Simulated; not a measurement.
# CaCl (calcium monochloride) at UB3LYP/6-31G(d) (spherical functions)

Aim: the electronic atomisation energy of CaCl (calcium monochloride) at UB3LYP/6-31G* (spherical functions), from 3 runs. 

Program for the calculation: unnamed code.

36 further runs of the same task are left out: 10 that didn't finish, 26 set aside as unsound or not needed.

### 1 The structure to begin with

CaCl: 2 atoms, total charge 0, spin state doublet. SMILES: `[Cl][Ca]`. The shape is that of a PBE0-D4/def2-TZVP optimisation.

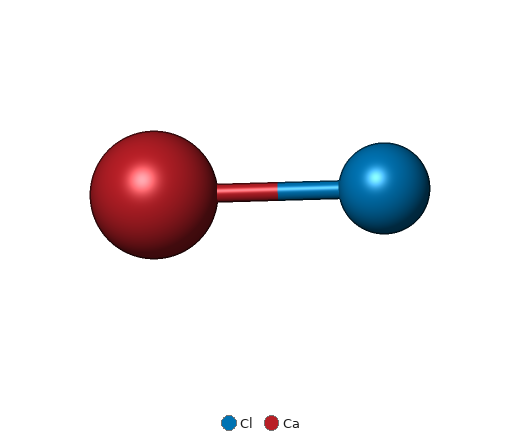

The structure, seen from a chosen angle (chlorine blue, calcium red).

### 2 A single-point energy at UB3LYP/6-31G(d) (spherical functions)

Input file molecule.yaml:

```yaml
crystal:
  periodic: [false, false, false]
  atoms:
    - {symbol: Cl, position_ang: [-0.000000, 0.000000, -0.032760]}
    - {symbol: Ca, position_ang: [0.000000, -0.000000, 2.397140]}
basis:
  gaussian:
    orbitals: 6-31G_st_-spherical.json
magnetization:
  spin_polarized: true
  initial_magnetization: 1
hamiltonian:
  xc: {name: B3LYP}
accuracy: high
output: {orbitals: {seedname: orbitals}}
```

The basis set 6-31G* is read from a file made from the Basis Set Exchange's data (not shown).

Run with:

```bash
$ dft run molecule.yaml --threads 1 --pin off --max-ram 3480MiB --events-out events.jsonl --progress --plain --runs-dir runs
```

Standard output:

```text
Warning: RAYON_NUM_THREADS=1 ignored (pool sized by the plan → 1); use --threads N
Functional definition: B3LYP
  name "B3LYP"
  parameter a0 = 0.2
  parameter ax = 0.72
  parameter ac = 0.81
  exchange = (1 - a0 - ax)*slater_x + ax*b88_x + a0*exact_x
  correlation = (1 - ac)*vwn_rpa_c + ac*lyp_c
955 factors; integrals over basis functions are off by at most 4.1e-9 eV
mean field evaluation 1: about -30960.2004 eV, gradient 1.4e1 eV
mean field evaluation 2: about -30957.8282 eV, gradient 2.4e1 eV
mean field evaluation 4: about -30961.6203 eV, gradient 5.5e-1 eV
mean field evaluation 8: about -30961.7206 eV, gradient 1.5e-2 eV
mean field evaluation 16: about -30961.7206 eV, gradient 2.9e-6 eV
mean field -30961.72057434 eV, -1137.8222444991 hartree, gradient 6.6e-8 eV, S^2 0.750130; 1 other end points of the search recorded, 0 dependent functions left out
reference -30961.72060111 eV, -1137.8222454829 hartree; 19, 18 occupied and 31, 32 virtual orbitals, 955 factors
Total energy: -30961.72060111 eV, -1137.8222454829 hartree
```

Wall time 9 s (1 thread of Arm Neoverse V1, shared host); peak memory 0.2 GiB.

### 3 The Ca atom

Input file molecule.yaml:

```yaml
crystal:
  periodic: [false, false, false]
  atoms:
    - {symbol: Ca, position_ang: [0.000000, 0.000000, 0.000000]}
basis:
  gaussian:
    orbitals: 6-31G_st_-spherical.json
total_charge: 0
hamiltonian:
  xc: {name: B3LYP}
accuracy: high
```

The basis set 6-31G* is read from a file made from the Basis Set Exchange's data (not shown).

Run the same way, it converges to -677.53624 Eh (log not shown).

### 4 The Cl atom

Input file job.yaml:

```yaml
crystal:
  periodic: [false, false, false]
  atoms:
    - {symbol: Cl, position_ang: [0.000000, 0.000000, 0.000000]}
basis:
  gaussian:
    orbitals: 6-31G_st_-spherical.json
magnetization:
  spin_polarized: true
  initial_magnetization: 1
accuracy: high
hamiltonian:
  xc: {name: B3LYP}
```

The basis set 6-31G* is read from a file made from the Basis Set Exchange's data (not shown).

Run the same way, it converges to -460.13279 Eh (log not shown).

### 5 What came out

At UB3LYP/6-31G* (spherical functions):

| quantity | value |
| --- | --- |
| molecule: total energy | -1137.82225 Eh |
| molecule: HOMO energy (highest over α and β) | -4.33 eV |
| molecule: LUMO energy (lowest over α and β) | -2.62 eV |
| molecule: ⟨S²⟩ | 0.750 |
| Ca atom: total energy | -677.53624 Eh |
| Cl atom: total energy | -460.13279 Eh |
| Cl atom: ⟨S²⟩ | 0.752 |
| electronic atomisation energy | 4.169 eV |

Taking the molecule apart into free atoms costs 4.17 eV (96 kcal/mol), before zero-point energy and without spin-orbit coupling.
